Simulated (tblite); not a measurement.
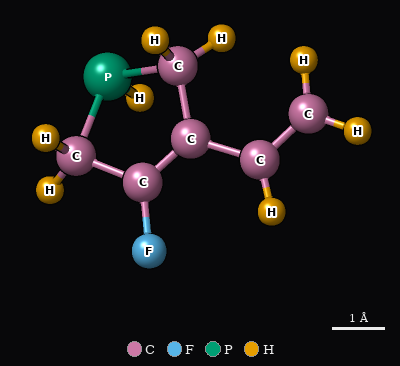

C$_{6}$H$_{8}$FP, before the relaxation. A ball-and-stick model, seen at a tilt.

The calculation used GFN2-xTB geometry optimisation, gas phase (tblite).

```xyz
16

C     2.5662    0.2169    0.1179
C     1.5974   -0.3364   -0.5855
C     0.1802   -0.2253   -0.1332
C    -0.7811   -0.7499   -0.7997
F    -0.6004   -1.4944   -1.9451
C    -2.1578   -0.5568   -0.2679
P    -1.8795    1.0376    0.7127
C    -0.1234    0.5329    1.1013
H     2.4419    0.7872    1.0220
H     3.5792    0.1041   -0.2365
H     1.8713   -0.8857   -1.4636
H    -2.3618   -1.3507    0.4803
H    -2.9097   -0.4333   -1.0276
H    -1.7801    2.1271   -0.2369
H     0.5227    1.4043    1.2820
H    -0.1729   -0.1687    1.9682
```

What does the optimiser find from here?

Over 63 geometry steps the energy falls by 70.0 kJ/mol. The largest moves after the best rigid fit, 0.31 Å, are those of H14 and H16. By element the largest moves are H 0.31 Å, P 0.27 Å, C 0.13 Å, F 0.07 Å. Some distances before and after: C3–C4 1.282 → 1.337 Å, C2–C3 1.492 → 1.447 Å, P7–H14 1.449 → 1.405 Å, C4–F5 1.378 → 1.349 Å. Bond angles that change, for instance: C6–P7–H14 107.7° → 93.6°, C8–P7–H14 106.0° → 93.7°, H12–C6–H13 115.4° → 107.5°. Cost: 0.4 s on 1 thread of Arm Neoverse V1, on a shared host.

The structure at the end:

```xyz
16

C     2.6777    0.1583    0.1279
C     1.6376   -0.3297   -0.5393
C     0.2528   -0.1699   -0.1524
C    -0.7782   -0.7256   -0.7969
F    -0.6387   -1.5077   -1.8866
C    -2.1634   -0.5239   -0.2810
P    -2.0072    0.9032    0.9133
C    -0.1652    0.6173    1.0603
H     2.5658    0.7240    1.0371
H     3.6854    0.0017   -0.2148
H     1.7919   -0.9003   -1.4459
H    -2.5182   -1.4199    0.2417
H    -2.8775   -0.3052   -1.0779
H    -1.8705    1.8591   -0.1072
H     0.3502    1.5762    1.1370
H     0.0499    0.0512    1.9730
```

The end point in the same view:

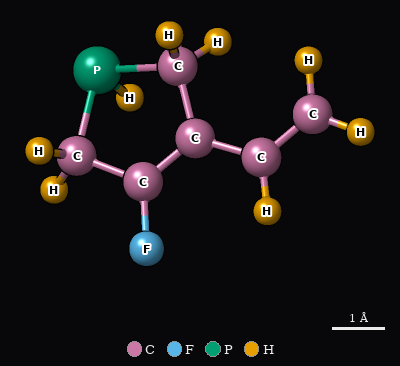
